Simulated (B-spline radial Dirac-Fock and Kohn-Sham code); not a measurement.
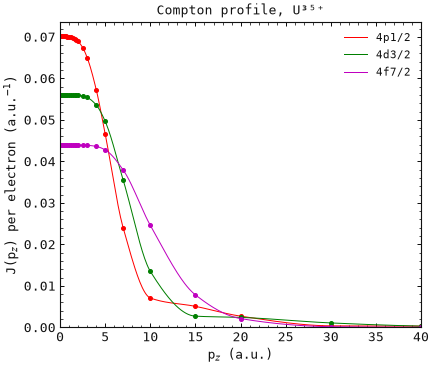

Compton profiles of the subshells 4p1/2, 4d3/2 and 4f7/2, per electron. Species: the ion U³⁵⁺ in the configuration [Kr] 4d10 4f11. Computed with a radial B-spline solver: the impulse approximation on Dirac–Fock orbitals (average of configuration). Open shells are averaged over j.

Which of them has the largest mean momentum?

4f7/2, ⟨p⟩ = 13.2 a.u.
